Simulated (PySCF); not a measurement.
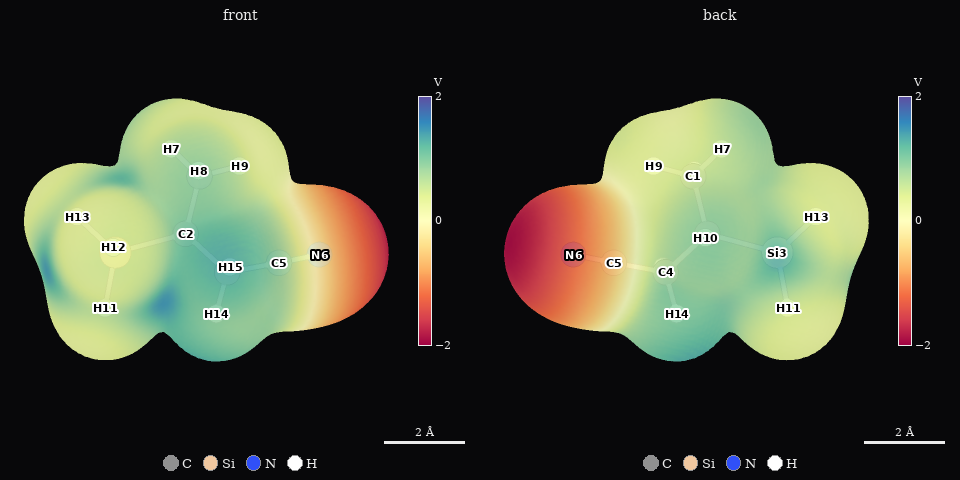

Figure. C4H9NSi (SMILES C[C@H]([SiH3])CC#N). The molecular electrostatic potential painted on the density surface at 0.002 e/bohr³, seen from the front and from behind; the colour scale runs from red (negative) to blue (positive).

Geometry: GFN2-xTB.

Computed with PySCF 2.14.0, PBE0/pcSseg-1, SCF density, gas phase, non-relativistic.

```xyz
15

C     0.5211    1.3842   -0.1928
C    -0.0403   -0.0207   -0.3988
Si   -1.9432   -0.0560   -0.2087
C     0.6215   -1.0041    0.5808
C     2.0335   -1.1129    0.3213
N     3.1501   -1.1839    0.0841
H     0.0900    2.0771   -0.9122
H     0.2938    1.7484    0.8083
H     1.6035    1.3931   -0.3189
H     0.2219   -0.3425   -1.4136
H    -2.4024   -1.4310   -0.4163
H    -2.2860    0.3778    1.1474
H    -2.5307    0.8444   -1.1978
H     0.1819   -2.0014    0.4840
H     0.4809   -0.6644    1.6111
```

### Where is the surface potential most negative and most positive?

The most negative region (about −1.9 V) lies over N6, the most positive (about +1.4 V) over Si3. N6 is a likely acceptor of a hydrogen bond.

The PBE0/pcSseg-1 NMR shielding run behind this (15 atoms in its input) took 41 s of wall time on one thread of Arm Neoverse N1, with a peak memory of 0.72 GiB. The host was shared, so the time is rough.
